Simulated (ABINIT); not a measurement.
# Vibrational modes of MoS₃

MoS₃ in the cubic space group Pm3̄m, with a = 4.644 Å. The arrows show how the atoms move in three of the vibrations at the zone centre; half a period later all arrows turn round. Modes computed with PBEsol in ABINIT (a plane-wave cutoff of 980 eV and 8 × 8 × 8 k-points), at the computed lattice constants.

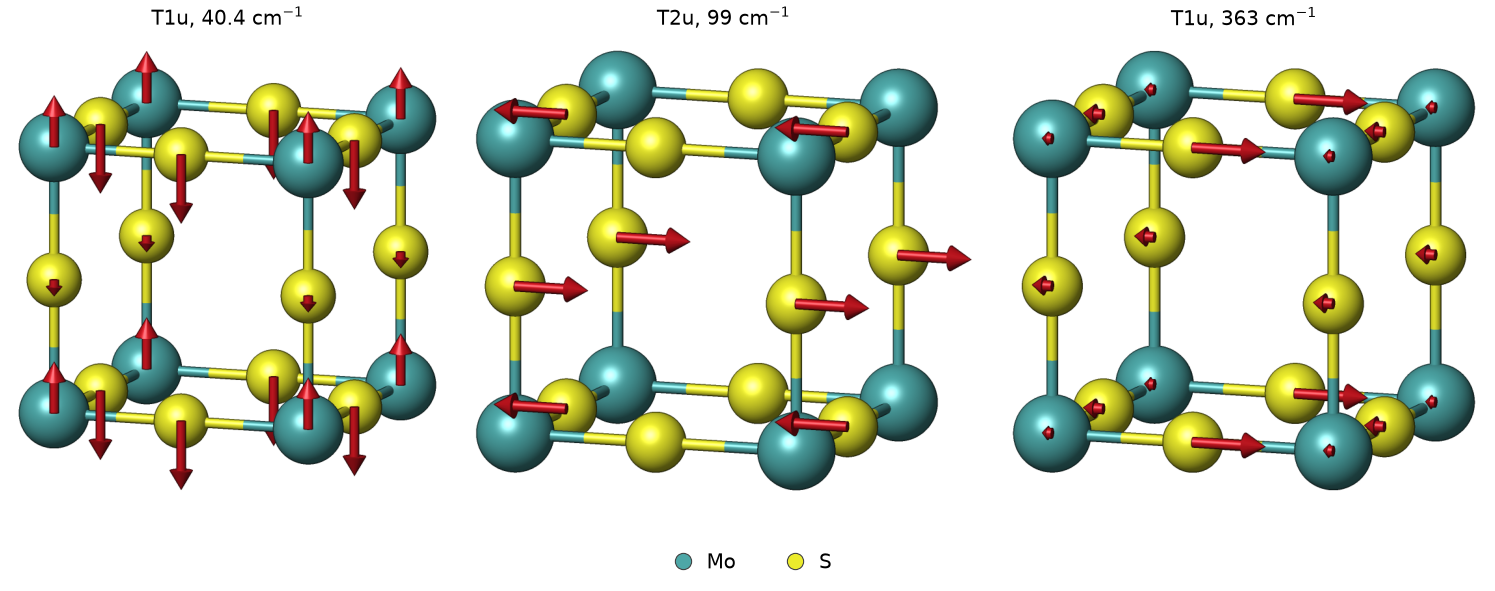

- The T1u mode at 40.4 cm⁻¹ is threefold, so the motion can also point elsewhere; in it S has 55 % of the kinetic energy.
- The T2u mode at 99 cm⁻¹ is threefold, so the motion can also point elsewhere; in it the Mo atom stays at rest and the S atoms move.
- The T1u mode at 363 cm⁻¹ is threefold, so the motion can also point elsewhere; in it S has 95 % of the kinetic energy.

The structure was drawn up for calculations; no measured crystal of this kind stands behind it.

Wall times in the study that this comes from, which may hold more runs than are used here (ABINIT, PBEsol, MoS3, 4 atoms, k-mesh 8×8×8, cutoff 36 Ha), on shared hosts:

| run | hardware | wall time |
| --- | --- | --- |
| single point | 4 MPI ranks of Arm Neoverse V2 | 62 s |
| zone-centre linear response | 4 MPI ranks of Arm Neoverse V2 | 7.5 min |
| zone-centre analysis | 1 thread of Arm Neoverse V2 | 0.51 s |

Each time is that of one step. Some steps read the files of earlier runs, which need not all be listed here.
